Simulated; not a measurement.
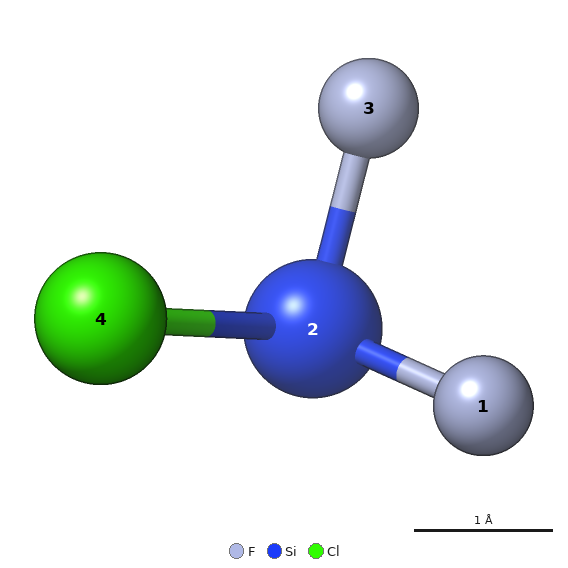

Numbered structure. State: charge −1, singlet. The computed structure is the end point of a PBE0-D4/def2-TZVPD optimisation. No frequency run is at hand to confirm it as a minimum.

> What is the geometry at Si2?

Si2 has 3 neighbours (F1 at 1.66, F3 at 1.66, Cl4 at 2.26 Å); the arrangement is trigonal pyramidal.

Time and hardware: the PBE0-D4/def2-TZVPD run behind this (4 atoms in its input) needed 32 s on 2 threads of Arm Neoverse V1. The host was shared, so the time is rough. The program was a development build.
